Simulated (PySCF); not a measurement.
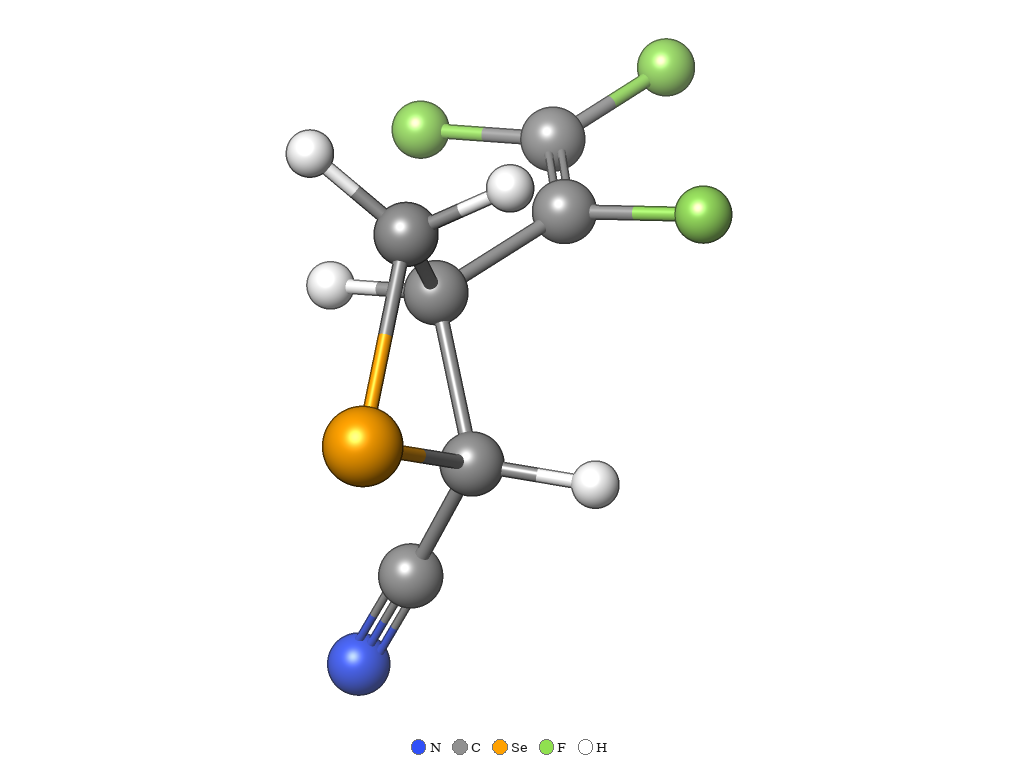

The computed structure is the end point of a GFN2-xTB optimisation. No frequency run is at hand to confirm it as a minimum. Properties computed with PBE0/pcSseg-1, gas phase (PySCF 2.14.0).

> Give the HOMO energy (Kohn–Sham orbital) at this level.

−7.05 eV.

> Estimate the dipole moment.

3.73 D.

> What is the HOMO–LUMO gap?

5.19 eV.

The geometry is semi-empirical. Around Se such bond lengths and angles can be off by a tenth of an ångström or more and by several degrees, and values that hang on the shape move with them.

The PBE0/pcSseg-1 NMR shielding run behind this (15 atoms in its input) took 52 s (wall time) on one thread (processor not recorded).
